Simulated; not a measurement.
# Simulated STM of Ag(110)-(1x2)-P, shortbridge site, part 3 of 3

What would an STM show on Ag(110)-(1x2)-P, shortbridge site at several biases?

Plane-wave DFT, PBE, built-in PAW (the session's first sound run).

So far, work function, upper face (eV): step 2 (relaxation) 5.23; step 3 (band densities for the images) 5.22.

### Step 4. Another functional: hamiltonian.xc = "lda"

This step: plane-wave DFT, LDA, built-in PAW; Tersoff-Hamann images, but for the change named below.

The geometry is kept and the functional is LDA; other changes against the main runs: but for the change named below files.

The input, input.yaml:

```yaml
crystal:
  lattice:
    - [8.18, 0.0, 0.0]
    - [0.0, 2.8920667351, 0.0]
    - [0.0, 0.0, 24.9086106999]
  atoms:
    - { symbol: Ag, position: [0.0, 0.0, 0.3412474546] }
    - { symbol: Ag, position: [0.5, 0.0, 0.3412474546] }
    - { symbol: Ag, position: [0.25, 0.5, 0.3993010083] }
    - { symbol: Ag, position: [0.75, 0.5, 0.3993010083] }
    - { symbol: Ag, position: [0.0, 0.0, 0.4607985528] }
    - { symbol: Ag, position: [0.5, 0.0, 0.4596071679] }
    - { symbol: Ag, position: [0.2500919562, 0.5, 0.5195871274] }
    - { symbol: Ag, position: [0.7499080438, 0.5, 0.5195871274] }
    - { symbol: Ag, position: [0.0, 0.0, 0.5795329991] }
    - { symbol: Ag, position: [0.5, 0.0, 0.5763200695] }
    - { symbol: P, position: [0.0, 0.5, 0.6599193889] }
kpoints:
  mp_grid: { grid: [8, 20, 1] }
hamiltonian:
  xc: lda
scf:
  occupations: { method: fermi_dirac, width: 0.05 }
  convergence: { dr2_threshold: 1.0e-09 }
  n_extra_bands: 23
efield:
  axis: 3
  dipole_correction: true
  ramp_position: 0.97
  ramp_width: 0.06
output:
  band_densities: [{ e_range: [-0.5, 0] }, { e_range: [0, 0.5] }]
  write_potential: true
  write_density: true
  volumetric_format: npy
```

On the command line:

```sh
> dft run input.yaml --threads 4 --pin off --max-ram 12288MiB --backend cpu --events-out ev --progress --plain --runs-dir out
```

Numbers of over 12 decimals in the logs are rounded to 6 here.

Output:

```text
[...]
Crystal: 11 atoms, lattice volume = 589.266 Å³
Basis set: ecut = 420 eV, 11501 PW (Γ)
Bands: 121, of which v1, the nominal top of the filled ones, is band 98 counted from 1 (97 counted from 0)
Symmetry: 4 space group operations
[...]
k-points: 55 of 160
[...]
SCF iter   1: F=—  HF=-75301.856956 eV  |F-HF|=—  |Δ(HF+E_count)|=         —  Δρ=7.29e-3  dr2=3.36e-1  ethr=1.77e-3  p=-0.117 e·Å  D=-3.60e-2 V/Å  ΔV_dip=0.90 eV  dr2_dipole=2.76e-2  V_vac-E_F(+/−)=5.32/4.42 eV  ⟨swp⟩=8.4  Hψ=30248  notcnv=0  defer=420
[...]
SCF iter  10: F=-75301.780544 eV  HF=-75301.780544 eV  |F-HF|=1.96e-9  |Δ(HF+E_count)|=   2.15e-9  Δρ=3.23e-7  dr2=8.15e-10  ethr=1.00e-12  p=-0.109 e·Å  D=-3.34e-2 V/Å  ΔV_dip=0.83 eV  dr2_dipole=1.27e-11  V_vac-E_F(+/−)=5.43/4.60 eV  ⟨swp⟩=17.8  Hψ=35003  notcnv=0
SCF 1 converged in 10 iterations: F = -75301.780544 eV  dr2 = 8.15e-10
[...]
SCF converged after 10 iterations
Free energy (F): -75301.780544 eV
[...]
Internal energy: -75301.738731 eV  (E = F + TS)
E sigma→0 (E₀):  -75301.759637 eV
Entropy (-TS):   -0.041813 eV (-3.801 meV/atom)
Fermi energy:    1.733988 eV
Dipole field:    D = -0.033389 V/Å  (p = -0.108730 e·Å, saw-weighted, corrected)
Work function:   Φ+ = 5.4295 eV   Φ− = 4.5979 eV
[...]
--- Band table (eV; the first three rows and the last of 55) ---
  k-point 0: bands = [... 94 lower, -0.9711, -0.4900, -0.1646, -0.0053, 0.9793, 1.1124, 2.3583, 2.4816, ... 19 higher]
  k-point 1: bands = [... 94 lower, -0.9291, -0.4009, -0.0651, 0.0873, 1.0431, 1.1895, 2.4555, 2.5309, ... 19 higher]
  k-point 2: bands = [... 94 lower, -0.7285, -0.2387, 0.1872, 0.3112, 1.2280, 1.3860, 2.6747, 2.7376, ... 19 higher]
  k-point 54: bands = [... 94 lower, 1.8861, 1.9022, 2.3985, 2.4309, 3.2623, 3.2764, 3.4371, 4.0974, ... 19 higher]
--- Band densities, each state counted as filled ---
  window                                       electrons  max residual (eV)  cut levels
  e_range: [-0.5, 0]                            1.900000             4.8e-6           0
  e_range: [0, 0.5]                             2.287500             4.1e-5           0
```

It took 97 s on 4 threads of Intel Xeon Platinum 8375C at 2.90GHz (Ice Lake), shared host; peak memory 4.3 GiB; 6.4 min of CPU time.

This step gave:

| Quantity | Value |
| --- | --- |
| energy at zero smearing | -75301.7596 eV |
| work function, upper face | 5.430 eV |
| work function, lower face | 4.598 eV |
| dipole along the normal | -0.1087 e·Å |
| decay constant at -0.5 V | 1.341 Å⁻¹ |
| decay constant at +0.5 V | 1.331 Å⁻¹ |
| step between the vacuum levels | 0.8317 eV |

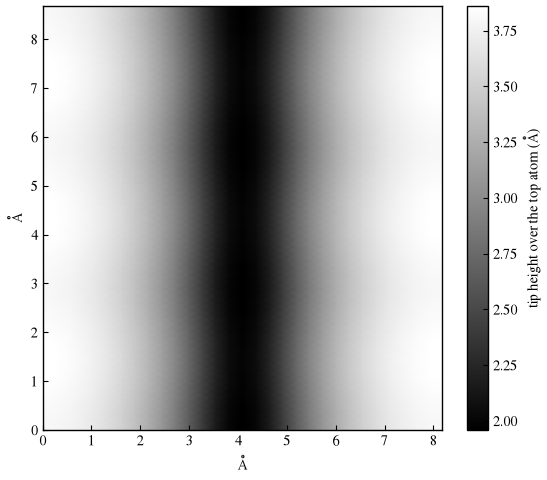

Tip height over the top atom over a1 and a2. Constant current at the density 8.854e-06 e/Å^3, sample bias -0.5 V. The cell is repeated, with its origin at the lower left corner.

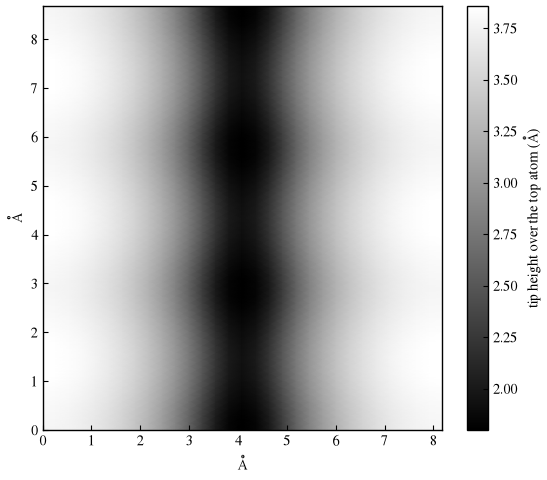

Tip height over the top atom over a1 and a2. Constant current at the density 8.734e-06 e/Å^3, sample bias +0.5 V. The cell is repeated, with its origin at the lower left corner.

The work function comes to 5.43 eV, +0.21 eV from the first level.

### Step 5. Another functional: hamiltonian.xc = "r2scan"

This step: plane-wave DFT, r2SCAN, built-in PAW; Tersoff-Hamann images, but for the change named below.

The geometry is kept and the functional is r2SCAN; other changes against the main runs: but for the change named below files and cutoff 420 → 500.

Changes to input.yaml since step 4:

```diff
@@ -20,3 +20,3 @@
 hamiltonian:
-  xc: lda
+  xc: r2scan
 scf:
```

Output:

```text
[...]
Crystal: 11 atoms, lattice volume = 589.266 Å³
Basis set: ecut = 500 eV, 14993 PW (Γ), exchange–correlation on 240×96×768 points (64 copies of the dense FFT grid, shifted against one another)
Bands: 121, of which v1, the nominal top of the filled ones, is band 98 counted from 1 (97 counted from 0)
Symmetry: 4 space group operations
[...]
k-points: 55 of 160
[...]
SCF iter   1: F=—  HF=-76794.192599 eV  |F-HF|=—  |Δ(HF+E_count)|=         —  Δρ=6.32e-3  dr2=6.23e-1  dr2_τ=1.11e-2  ethr=1.77e-3  p=-0.117 e·Å  D=-3.60e-2 V/Å  ΔV_dip=0.90 eV  dr2_dipole=1.43e-1  V_vac-E_F(+/−)=5.06/4.17 eV  ⟨swp⟩=8.0  Hψ=29657  notcnv=0  defer=431
[...]
SCF iter  15: F=-76794.150827 eV  HF=-76794.150827 eV  |F-HF|=4.22e-10  |Δ(HF+E_count)|=  3.35e-10  Δρ=8.62e-8  dr2=5.45e-10  dr2_τ=2.30e-12  ethr=1.00e-12  p=-0.161 e·Å  D=-4.94e-2 V/Å  ΔV_dip=1.23 eV  dr2_dipole=1.75e-11  V_vac-E_F(+/−)=5.36/4.13 eV  ⟨swp⟩=5.4  Hψ=17101  notcnv=0
SCF 1 converged in 15 iterations: F = -76794.150827 eV  dr2 = 5.45e-10
[...]
SCF converged after 15 iterations
an eigenvalue changed by more than its tolerance at an iteration that met the thresholds in force, so the SCF went on 2 times, its first undamped step at iteration 12: the last check found none over its tolerance
Free energy (F): -76794.150827 eV
[...]
Internal energy: -76794.110803 eV  (E = F + TS)
E sigma→0 (E₀):  -76794.130815 eV
Entropy (-TS):   -0.040023 eV (-3.638 meV/atom)
Fermi energy:    2.051550 eV
Dipole field:    D = -0.049364 V/Å  (p = -0.160753 e·Å, saw-weighted, corrected)
Work function:   Φ+ = 5.3555 eV   Φ− = 4.1259 eV
[...]
--- Band table (eV; the first three rows and the last of 55) ---
  k-point 0: bands = [... 94 lower, -0.9631, -0.3231, 0.0620, 0.2065, 1.2589, 1.3890, 2.7716, 2.8551, ... 19 higher]
  k-point 1: bands = [... 94 lower, -0.8613, -0.2450, 0.1587, 0.2915, 1.3253, 1.4637, 2.8673, 2.9056, ... 19 higher]
  k-point 2: bands = [... 94 lower, -0.6315, -0.0725, 0.4085, 0.5077, 1.5177, 1.6613, 3.0534, 3.1456, ... 19 higher]
  k-point 54: bands = [... 94 lower, 2.2265, 2.2306, 2.7120, 2.7765, 3.6822, 3.6871, 3.8439, 4.5168, ... 19 higher]
--- Band densities, each state counted as filled ---
  window                                       electrons  max residual (eV)  cut levels
  e_range: [-0.5, 0]                            1.762500             2.7e-6           0
  e_range: [0, 0.5]                             2.112500             1.8e-5           0
```

Wall time 4.9 min (4 threads); peak memory 6.2 GiB; 19 min of CPU time.

Numbers from this step:

```
energy at zero smearing        : -76794.1308 eV
work function, upper face      : 5.356 eV
work function, lower face      : 4.126 eV
dipole along the normal        : -0.1608 e·Å
decay constant at -0.5 V       : 1.353 Å⁻¹
decay constant at +0.5 V       : 1.336 Å⁻¹
step between the vacuum levels : 1.230 eV
```

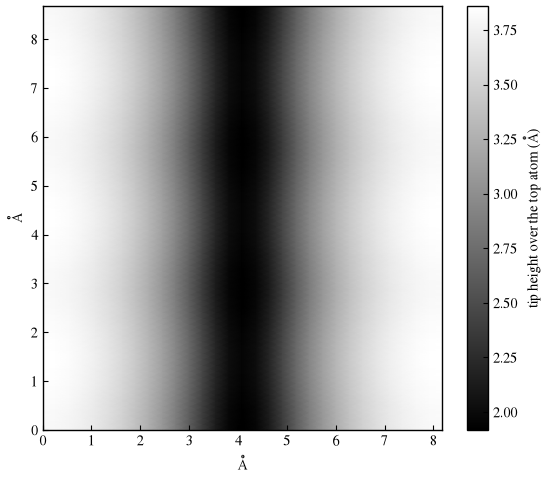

Tip height over the top atom over a1 and a2. Constant current at the density 7.224e-06 e/Å^3, sample bias -0.5 V. The cell is repeated, with its origin at the lower left corner.

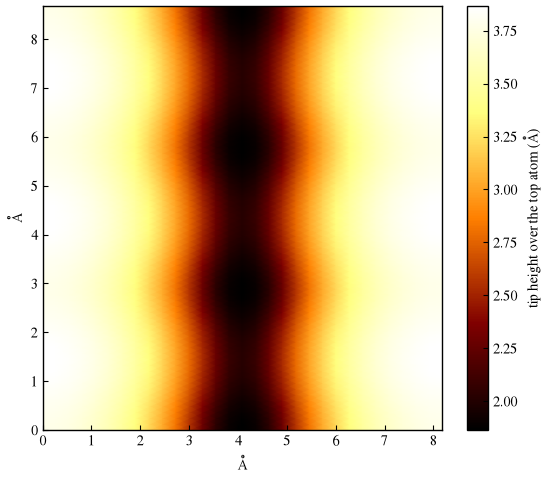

Tip height over the top atom over a1 and a2. Constant current at the density 6.799e-06 e/Å^3, sample bias +0.5 V. The cell is repeated, with its origin at the lower left corner.

The work function comes to 5.36 eV, +0.13 eV from the first level.

### Step 6. A changed input

This step: plane-wave DFT, PBE, built-in PAW; Tersoff-Hamann images.

A run with a changed input: it repeats the earlier run that gave the images with kpoints.mp_grid.grid from [8, 20, 1] to [2, 5, 1]; its output block differs too.

Changes to input.yaml since step 5:

```diff
@@ -18,5 +18,5 @@
 kpoints:
-  mp_grid: { grid: [8, 20, 1] }
+  mp_grid: { grid: [2, 5, 1] }
 hamiltonian:
-  xc: r2scan
+  xc: pbe
 scf:
```

Output:

```text
[...]
Crystal: 11 atoms, lattice volume = 589.266 Å³
Basis set: ecut = 420 eV, 11501 PW (Γ)
Bands: 121, of which v1, the nominal top of the filled ones, is band 98 counted from 1 (97 counted from 0)
Symmetry: 4 space group operations
[...]
k-points: 6 of 10
[...]
SCF iter   1: F=—  HF=-76657.539868 eV  |F-HF|=—  |Δ(HF+E_count)|=         —  Δρ=1.96e-3  dr2=1.08e-1  ethr=1.77e-3  p=-0.117 e·Å  D=-3.60e-2 V/Å  ΔV_dip=0.90 eV  dr2_dipole=2.39e-2  V_vac-E_F(+/−)=4.97/4.07 eV  ⟨swp⟩=8.3  Hψ=3236  notcnv=0  defer=31
[...]
SCF iter  12: F=-76657.540029 eV  HF=-76657.540029 eV  |F-HF|=5.82e-11  |Δ(HF+E_count)|=   1.86e-9  Δρ=2.05e-7  dr2=5.56e-10  ethr=1.00e-12  p=-0.116 e·Å  D=-3.56e-2 V/Å  ΔV_dip=0.89 eV  dr2_dipole=5.43e-11  V_vac-E_F(+/−)=5.11/4.22 eV  ⟨swp⟩=15.7  Hψ=3479  notcnv=0
SCF 1 converged in 12 iterations: F = -76657.540029 eV  dr2 = 5.56e-10
[...]
SCF converged after 12 iterations
Free energy (F): -76657.540029 eV
[...]
Internal energy: -76657.498535 eV  (E = F + TS)
E sigma→0 (E₀):  -76657.519282 eV
Entropy (-TS):   -0.041494 eV (-3.772 meV/atom)
Fermi energy:    2.096984 eV
Dipole field:    D = -0.035602 V/Å  (p = -0.115939 e·Å, saw-weighted, corrected)
Work function:   Φ+ = 5.1117 eV   Φ− = 4.2249 eV
[...]
--- Band table (eV; the first three rows and the last of 6) ---
  k-point 0: bands = [... 94 lower, -0.6465, -0.1733, 0.2102, 0.2944, 1.3127, 1.4528, 2.7370, 2.9315, ... 19 higher]
  k-point 1: bands = [... 94 lower, 0.2279, 0.5188, 1.1520, 1.2803, 2.1731, 2.3238, 3.0509, 3.6568, ... 19 higher]
  k-point 2: bands = [... 94 lower, 1.6095, 2.0291, 2.3964, 2.4454, 3.3386, 4.0349, 4.2292, 4.3984, ... 19 higher]
  k-point 5: bands = [... 94 lower, 1.4151, 1.8527, 2.3890, 2.7814, 4.1014, 4.3047, 4.3527, 4.7958, ... 19 higher]
--- Band densities, each state counted as filled ---
  window                                       electrons  max residual (eV)  cut levels
  e_range: [-0.5, 0]                            1.800000             2.8e-6           0
  e_range: [0, 0.5]                             2.400000             2.0e-5           0
```

The job ended after 14 s (4 threads; peak memory 1.7 GiB).

| quantity | this run | earlier run | difference |
| --- | --- | --- | --- |
| work function, upper face (eV) | 5.112 | 5.224 | -0.11 |
| work function, lower face (eV) | 4.225 | 4.189 | 0.036 |
| dipole along the normal (e·Å) | -0.1159 | -0.1353 | 0.019 |
| decay constant at -0.5 V (Å⁻¹) | 1.290 | 1.311 | -0.021 |
| corrugation at -0.5 V, setpoint from 3.5 Å (Å) | 1.969 | 1.911 | 0.058 |
| decay constant at +0.5 V (Å⁻¹) | 1.310 | 1.302 | 0.0076 |
| corrugation at +0.5 V, setpoint from 3.5 Å (Å) | 1.984 | 2.048 | -0.064 |

What moves beyond 0.01 in its unit (for the dipole 0.5 % and 5e-5 e·Å, for corrugations under 0.1 Å a tenth of their size): dipole along the normal (+0.0193 e·Å), work function, upper face (-0.112 eV), corrugation at +0.5 V, setpoint from 3.5 Å (-0.0635 Å), corrugation at -0.5 V, setpoint from 3.5 Å (+0.0582 Å) and work function, lower face (+0.0358 eV), among others.

The change shows in the results, which are not taken further.

### Step 7. The same run with other settings

Another changed input: it repeats the earlier run that gave the images with scf.mixing.preconditioner to kerker_dos and basis.ecutrho_ratio to 12; its output block differs too.

Changes to input.yaml since step 6:

```diff
@@ -18,3 +18,3 @@
 kpoints:
-  mp_grid: { grid: [2, 5, 1] }
+  mp_grid: { grid: [8, 20, 1] }
 hamiltonian:
@@ -25,2 +25,3 @@
   n_extra_bands: 23
+  mixing: { preconditioner: kerker_dos }
 efield:
@@ -35 +36,3 @@
   volumetric_format: npy
+basis:
+  ecutrho_ratio: 12
```

Output:

```text
[...]
Crystal: 11 atoms, lattice volume = 589.266 Å³
Basis set: ecut = 420 eV, 11501 PW (Γ)
Bands: 121, of which v1, the nominal top of the filled ones, is band 98 counted from 1 (97 counted from 0)
Symmetry: 4 space group operations
[...]
k-points: 55 of 160
[...]
SCF iter   1: F=—  HF=-76657.424051 eV  |F-HF|=—  |Δ(HF+E_count)|=         —  Δρ=2.30e-3  dr2=3.77e-1  ethr=1.77e-3  p=-0.117 e·Å  D=-3.60e-2 V/Å  ΔV_dip=0.90 eV  dr2_dipole=8.16e-2  V_vac-E_F(+/−)=4.99/4.10 eV  ⟨swp⟩=8.1  Hψ=29803  notcnv=0  defer=407
[...]
SCF iter  33: F=-76657.416791 eV  HF=-76657.416791 eV  |F-HF|=9.02e-10  |Δ(HF+E_count)|=  2.91e-11  Δρ=1.11e-7  dr2=6.78e-10  ethr=1.00e-12  p=-0.135 e·Å  D=-4.15e-2 V/Å  ΔV_dip=1.03 eV  dr2_dipole=5.49e-13  V_vac-E_F(+/−)=5.22/4.19 eV  ⟨swp⟩=6.4  Hψ=17493  notcnv=0
SCF 1 converged in 33 iterations: F = -76657.416791 eV  dr2 = 6.78e-10
[...]
SCF converged after 33 iterations
Stability not checked: this state was not tested for a lower state beside it, because the mixer in use, unlike msr1, does not test its closes by its own steps (another_mixer; see scf.mixing.algorithm and scf.lower_state_search)
[...]
Free energy (F): -76657.416791 eV
[...]
Internal energy: -76657.374805 eV  (E = F + TS)
E sigma→0 (E₀):  -76657.395798 eV
Entropy (-TS):   -0.041986 eV (-3.817 meV/atom)
Fermi energy:    2.081957 eV
Dipole field:    D = -0.041545 V/Å  (p = -0.135292 e·Å, saw-weighted, corrected)
Work function:   Φ+ = 5.2238 eV   Φ− = 4.1890 eV
[...]
--- Band table (eV; the first three rows and the last of 55) ---
  k-point 0: bands = [... 94 lower, -0.7206, -0.1571, 0.1779, 0.3375, 1.3257, 1.4554, 2.7176, 2.8423, ... 19 higher]
  k-point 1: bands = [... 94 lower, -0.6275, -0.0714, 0.2752, 0.4264, 1.3895, 1.5312, 2.8133, 2.8917, ... 19 higher]
  k-point 2: bands = [... 94 lower, -0.4171, 0.0937, 0.5250, 0.6448, 1.5746, 1.7266, 3.0358, 3.0913, ... 19 higher]
  k-point 54: bands = [... 94 lower, 2.2383, 2.2502, 2.7166, 2.7781, 3.6324, 3.6404, 3.7985, 4.4553, ... 19 higher]
--- Band densities, each state counted as filled ---
  window                                       electrons  max residual (eV)  cut levels
  e_range: [-0.5, 0]                            1.850000             1.1e-6           0
  e_range: [0, 0.5]                             2.312500             3.2e-6           0
```

Wall time 3.2 min (4 threads); peak memory 4.8 GiB; 13 min of CPU time.

This step gave:

```
energy at zero smearing        : -76657.3958 eV
work function, upper face      : 5.224 eV
work function, lower face      : 4.189 eV
dipole along the normal        : -0.1353 e·Å
decay constant at -0.5 V       : 1.310 Å⁻¹
decay constant at +0.5 V       : 1.301 Å⁻¹
step between the vacuum levels : 1.035 eV
```

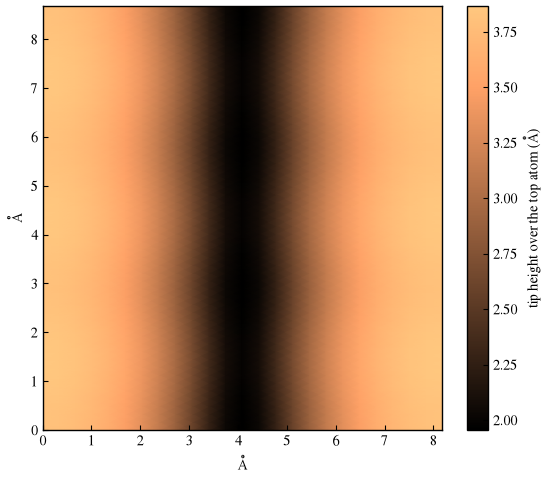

Tip height over the top atom over a1 and a2. Constant current at the density 9.403e-06 e/Å^3, sample bias -0.5 V. The cell is repeated, with its origin at the lower left corner.

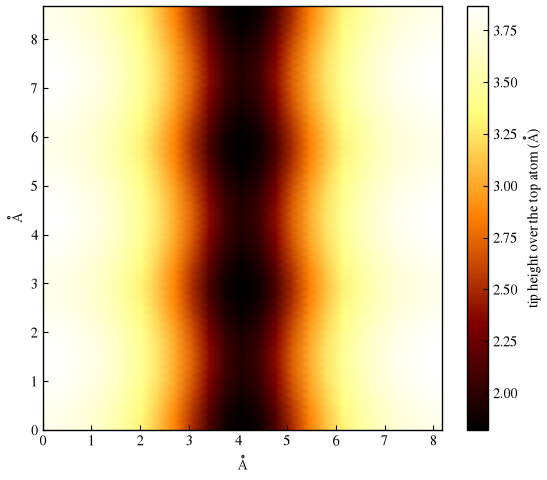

Tip height over the top atom over a1 and a2. Constant current at the density 9.364e-06 e/Å^3, sample bias +0.5 V. The cell is repeated, with its origin at the lower left corner.

| quantity | this run | earlier run | difference |
| --- | --- | --- | --- |
| work function, upper face (eV) | 5.224 | 5.224 | 1.0e-4 |
| work function, lower face (eV) | 4.189 | 4.189 | -9.5e-5 |
| dipole along the normal (e·Å) | -0.1353 | -0.1353 | -2.6e-5 |
| decay constant at -0.5 V (Å⁻¹) | 1.310 | 1.311 | -0.0011 |
| corrugation at -0.5 V, setpoint from 3.5 Å (Å) | 1.913 | 1.911 | 0.0025 |
| decay constant at +0.5 V (Å⁻¹) | 1.301 | 1.302 | -0.0011 |
| corrugation at +0.5 V, setpoint from 3.5 Å (Å) | 2.050 | 2.048 | 0.0022 |

Nothing in the table moves by 0.01 in its unit (for the dipole 0.5 % and 5e-5 e·Å). The run took 33 SCF cycles against 10.

### Step 8. Results

| Item | Value |
| --- | --- |
| work function | 5.22 eV |
| filled states, sample bias -0.1 V, setpoint the mean density at 3.5 Å | corrugation 2.2 Å, highest over P |
| filled states, sample bias -0.5 V, setpoint the mean density at 3.5 Å | corrugation 1.9 Å, highest over P |
| filled states, sample bias -1 V, setpoint the mean density at 3.5 Å | corrugation 1.8 Å, highest over P |
| empty states, sample bias +0.1 V, setpoint the mean density at 3.5 Å | corrugation 2.3 Å, highest over P |
| empty states, sample bias +0.5 V, setpoint the mean density at 3.5 Å | corrugation 2.0 Å, highest over P |
| empty states, sample bias +1 V, setpoint the mean density at 3.5 Å | corrugation 1.6 Å, highest over P |

The bright spots lie over P in the filled states and over P in the empty states, with corrugations from 1.6 to 2.3 Å. Between 3 and 5 Å the density falls as exp(−2κz) with κ from 1.28 to 1.32 Å⁻¹, so the current drops by a factor of 13 to 14 per ångström. Windows of 0.1 eV or less hold few states of the mesh, so their images are sensitive to sampling. The Tersoff-Hamann model takes an s-wave tip and leaves out forces between tip and sample. The in-plane cell was held at the value typed in, not relaxed. Spin-orbit coupling is left out, which matters for the bands of elements this heavy.

[Logs are printed without paths, hosts, clocks, repeated set-up lines and the standing remarks that a program may print on its own settings, such as how far it seeks lower states.]

[Hosts, paths, dates, database ids (printed as entryN), source tags and the programs' standing remarks are cut or masked in the printed files.]
